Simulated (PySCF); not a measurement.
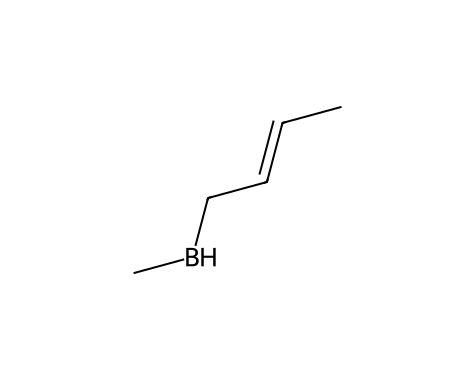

Source: calculation with PySCF.

A structural formula.

**Give its SMILES.**

CBC/C=C/C

**Give the formula, hydrogens included.**

C5H11B.

**An optimisation with PBE0-D3(BJ)/def2-SVP gave a structure of which point group?**

C1. Other conformers may differ.

Cost: the PBE0-D3(BJ)/def2-SVP geometry optimisation behind this (17 atoms in its input) took 58 s (wall time) on one thread (processor not recorded).
